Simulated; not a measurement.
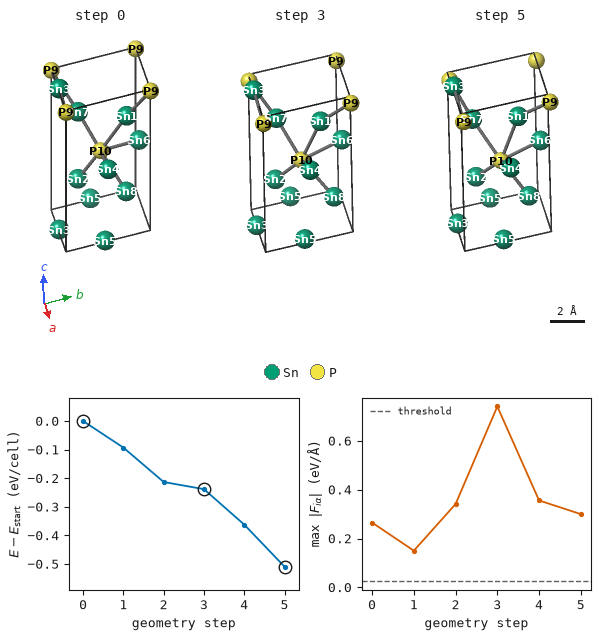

Frames of a relaxation of crystalline Sn$_{4}$P (a generated structure, set up in P1) (coarse preliminary run), marked on the history of the run. A ball-and-stick model of the cell of the calculation, seen from a free direction.

All numbers below come from DFT PBE, scalar-relativistic, plane waves, PAW. Settings: plane-wave cutoff 420 eV; k-point mesh 4 × 4 × 4; occupations gaussian; smearing width 0.2 eV; no spin polarisation; cell and atoms relaxed; force threshold 0.025 eV/Å; at most 60 steps.

What happens along the run?

The run was cut off at its time limit before the relaxation converged, so the last structure is only a point on the way. P10 moves most relative to the cell: 0.46 Å roughly along [3 1 −2]. Largest moves by element: P 0.46 Å, Sn 0.44 Å. Cell: a 5.789 → 5.822 Å (+0.6 %), b 5.724 → 5.884 Å (+2.8 %), c 9.320 → 9.142 Å (−1.9 %), α 90.0° → 93.3°, β 89.0° → 87.7°, γ 110.7° → 111.6°. Volume +0.6 %. Some distances before and after: Sn7–P10 2.669 → 2.976 Å, Sn2–Sn8 3.351 → 3.052 Å, Sn5–P9 3.054 → 3.310 Å, Sn7–P9 2.946 → 2.717 Å. Bond angles that change, for instance: Sn2–P10–Sn4 111.6° → 141.9°, Sn3–P9–Sn7 72.1° → 93.8°, Sn2–P10–Sn7 111.1° → 89.5°. The space group stays P1 (No. 1). The energy falls by 0.509 eV per cell of the calculation in 5 geometry steps. Largest force component: 0.27 eV/Å at the start, 0.3 eV/Å at the end. The pressure goes from 1.32 to 0.11 GPa. The run took 4.1 min on 1 thread of Intel(R) Xeon(R) 6975P-C (Granite Rapids), on a shared host, peak memory 0.86 GiB. From step 0 to 3: Sn8 moves most (0.44 Å), volume +1.4 %, energy −0.238 eV per cell of the calculation. From step 3 to 5: Sn7 moves most (0.24 Å), volume −0.7 %, energy −0.271 eV per cell of the calculation.

| step | E − E(0), meV/atom | largest force component, eV/Å | pressure, GPa | volume, Å³/atom |
| --- | --- | --- | --- | --- |
| 0 | 0.00 | 0.2652 | 1.32 | 28.876 |
| 1 | -9.29 | 0.1501 | -0.39 | 29.933 |
| 2 | -21.32 | 0.3410 | -0.15 | 29.647 |
| 3 | -23.83 | 0.7406 | 0.42 | 29.267 |
| 4 | -36.23 | 0.3559 | 0.23 | 29.206 |
| 5 | -50.94 | 0.2998 | 0.11 | 29.055 |
